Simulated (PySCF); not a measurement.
C5H14B2Si

Input

```
{"job": {"kind": "nmr", "xc": "PBE0", "basis": "pcSseg-1"}, "charge": 0, "multiplicity": 1}
B     -1.707960    -1.473844    -1.157574
C     -1.823914    -0.658555     0.135810
C     -1.958119     0.837099     0.144082
C     -0.642356     0.274048     0.578068
B     -0.406317     0.038863     2.087389
Si     0.834861     0.476899    -0.599409
C      1.686232    -1.200221    -0.887351
C      2.052653     1.696197     0.208579
H     -1.410228    -0.957985    -2.163512
H     -1.970169    -2.615527    -1.150776
H     -2.304788    -1.142789     0.982701
H     -2.614332     1.268633     0.887573
H     -1.996375     1.338940    -0.812165
H     -1.261186     0.248771     2.861835
H      0.618297    -0.375722     2.474188
H      0.394056     1.061051    -1.881457
H      2.081480    -1.603962     0.040863
H      0.986964    -1.927627    -1.290609
H      2.514110    -1.111665    -1.584622
H      2.937234     1.828398    -0.405917
H      2.377867     1.344936     1.182559
H      1.601580     2.673448     0.348896
```

Run with:

```sh
OMP_NUM_THREADS=1 python probes_run.py task.json out
```

Geometry: GFN2-xTB.

The calculation used PySCF 2.14.0, PBE0/pcSseg-1, SCF density, gas phase, non-relativistic.

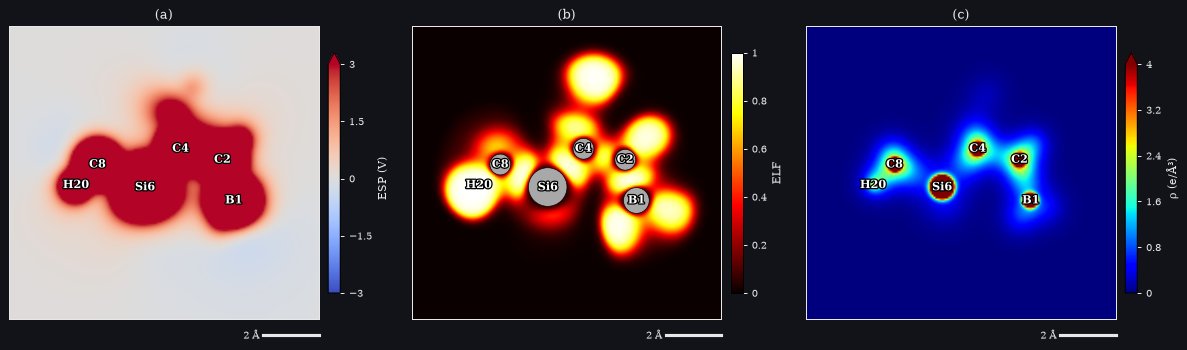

Figure 1. (a) electrostatic potential; (b) ELF; (c) total electron density on the plane of atoms C4, Si6 and C8. Grey discs cover the atomic cores in the ELF map.

Describe what can be read from this map.

Answer. The section cuts through B, C, Si and H sites. C–B (1.53 Å): the density is about 1.5 e/Å³ at the midpoint; the ELF peaks at about 1 between the atoms: localised, covalent bonding. C–Si (1.90 Å): ρ at the midpoint is about 0.91 e/Å³; the ELF peaks at about 0.95 between the atoms (a covalent bond). C–H (1.09 Å): ρ at the midpoint is about 1.9 e/Å³; the ELF climbs to about 1 towards the hydrogen, as it does in any bond to H (an ordinary covalent bond to hydrogen). C–C (1.57 Å): ρ at the midpoint is about 1.3 e/Å³; the ELF peaks at about 0.80 between the atoms; a covalent bond. In this plane, outside the dense part of the molecule, the potential is most negative (−0.3 V) near H9, which lies off the plane.

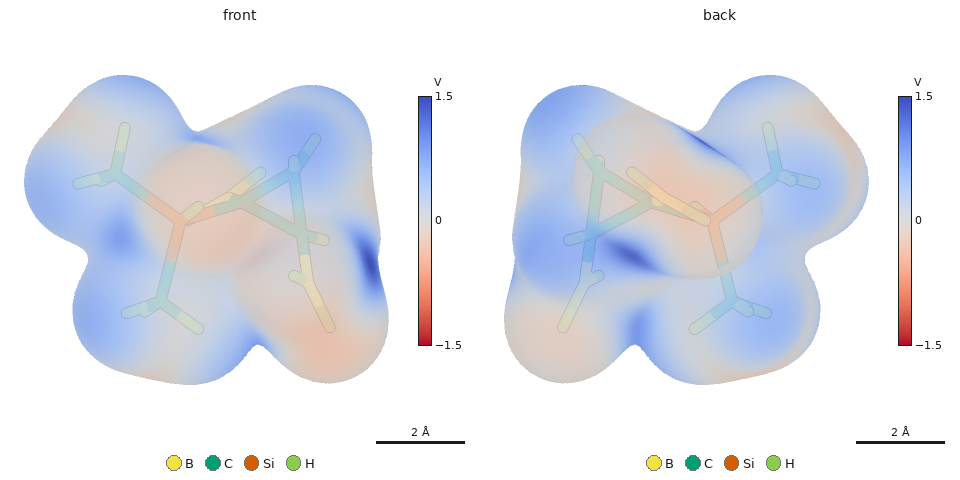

Figure 2. The molecular electrostatic potential painted on the density surface at 0.002 e/bohr³, seen from the front and from behind; the colour scale runs from red (negative) to blue (positive).

Where is the surface potential most negative and most positive?

Answer. The most negative region (about −0.3 V, or −7 kcal/mol for a unit charge) lies over H10, the most positive (about +1.4 V, or +32 kcal/mol for a unit charge) over B1 and B5.

What dipole moment does the calculation give?

Answer. Its dipole moment is 0.48 D.

The PBE0/pcSseg-1 NMR shielding run behind this (22 atoms in its input) took 94 s on one thread of Arm Neoverse N1, with a peak memory of 0.97 GiB. The host was shared with other jobs, which can slow a run.
